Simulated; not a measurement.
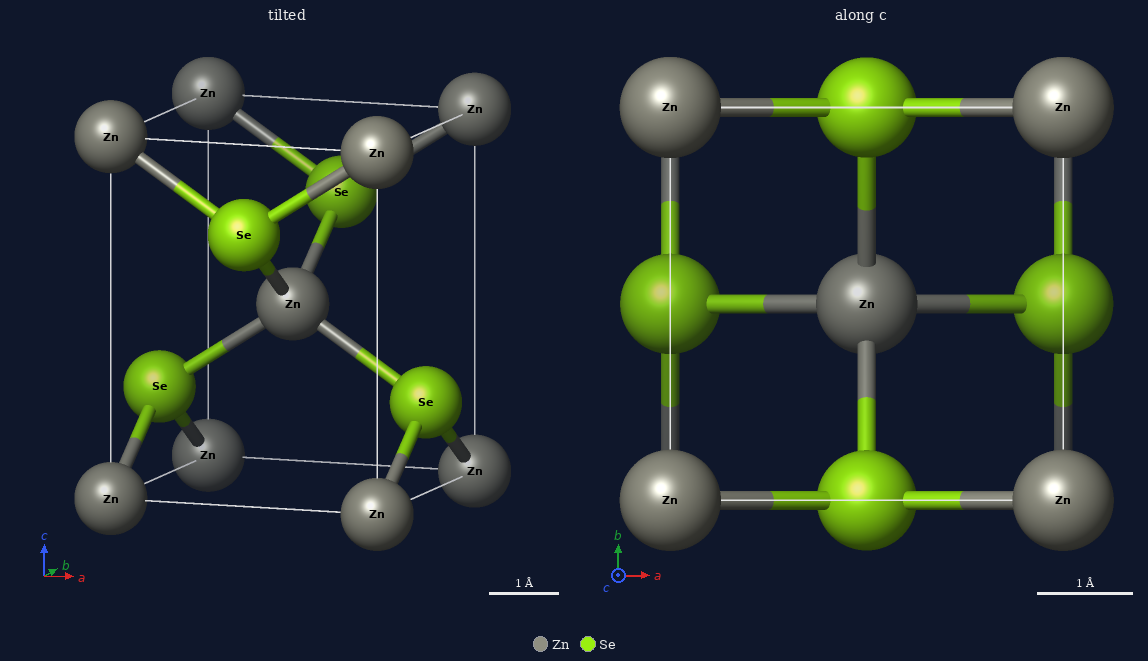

Drawn in the ball-and-stick manner and seen slightly off an axis and along the c axis. The conventional unit cell is outlined; an atom on or near a face, edge or corner is repeated at each equivalent position.

ZnSe, space group I-4m2 (No. 119), a = 4.17 Å, b = 4.17 Å, c = 5.39 Å, α = 90.00°, β = 90.00°, γ = 90.00°.

Theory: DFT, r2SCAN, plane waves, PAW. Numerical settings: a 500 eV plane-wave basis, k-points about 0.32 Å⁻¹ apart, no spin polarisation.

Metal or not?

A semiconductor at this level, with a gap of 1.54 eV, direct.

What value of the electronic dielectric constant results?

ε∞ averages 6.5.

The cell started as a structure type filled with these elements by a generator (whether the compound takes this form wasn't checked). The cell was then strained or its atoms displaced on purpose. It was the input of a calculation with the program.

The run behind this (2 atoms in its input) took 91 s of wall time on 2 threads of AMD EPYC 7R13 (Zen 3), with a peak memory of 1.3 GiB. The host was shared, and the program was a development build.
